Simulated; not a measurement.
# NbB2/SiC/Mg: predicting the conductance of a thicker barrier

How it was computed: unnamed code, plane waves with PAW datasets, PBE. Interfaces are relaxed in a short slab (with D3(BJ) where the barrier is layered), set between ideal electrode layers that go on as semi-infinite leads, and the zero-bias conductance G at 300 K comes from T(E) on a typed mesh. The error is the largest of the program's estimates from energy step, mesh, the leads' potential steps and neutrality; its separate bound for narrow resonances between the energies solved isn't counted and can be far larger. The lower electrode is NbB2 (AlB2 0001), the upper Mg (hcp 0001) and the barrier SiC (wurtzite 0001), on a net of side 3.09 Å; d is the distance between the electrodes' last planes.

Runs in hand:

```
planes in the barrier  d (Å)  G (S/m²)  error (%)  lead step (meV)
                    4   7.63   1.31e14         19               13
                    8  12.71   1.20e13         30               14
```

Task: A further run has 12 planes, d = 17.78 Å. Fit G ∝ exp(−βd) to the rows shown and predict its conductance.

Working: Through two points, β = ln(1.31e14 / 1.20e13) / (12.71 − 7.63) = 2.39 / 5.08 = 0.470 Å⁻¹. From the last point shown, G = 1.20e13 × exp(−0.470 × 5.07) = 1.10e12 S/m².

Check: The run gave 5.32e11 S/m², with an error estimate of 36 % and a lead step of 14 meV. The prediction is 2.07 times that, too high by a factor of 2.1. Step by step the slopes are 0.47 and 0.61 Å⁻¹, rising with thickness. How much of this is a real bend and how much error of the rows wasn't traced.

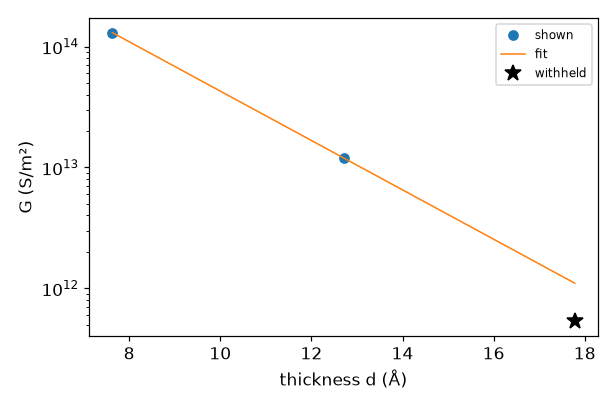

Fit and withheld run.

Caveats: The interfaces are ideal, one cell wide, strained to a common net and relaxed from one registry with their symmetry kept. PBE's gaps are too small, so true decay constants are likely larger where the Fermi level lies deep in a gap. No spin-orbit coupling, phonons, disorder or image charges enter. The rows shown are chosen by tests on error estimates (under 100 to 120 %), lead steps (under 150 meV, though the program warns over 25), intact interfaces and, for fits, a steady trend in the rows shown; the data set holds 414 series of this kind, and not all pass.

Measured cost of this study's runs, whether or not they are used above (PBE, cutoff 420 eV), all on 4 threads of Arm Neoverse V2, shared host:

| run | formula | atoms | k-mesh | wall time |
| --- | --- | --- | --- | --- |
| cell relaxation | NbB2 | 3 | 12×12×9 | 2.1 s |
| cell relaxation | Mg | 2 | 12×12×6 | 2.1 s |
| relaxation of atoms | Mg2NbSi2B2C2 | 18 | 8×8×1 | 24 s |
| SCF and transmission | Mg11Nb8Si2B14C2 | 37 | 12×12×1 | 3.3 min |
| SCF and transmission | Mg11Nb8Si4B14C4 | 41 | 12×12×1 | 3.8 min |
| SCF and transmission | Mg11Nb8Si6B14C6 | 45 | 12×12×1 | 4 min |

[Logs are printed without paths, hosts, clocks, repeated set-up lines and the standing remarks that a program may print on its own settings, such as how far it seeks lower states.]
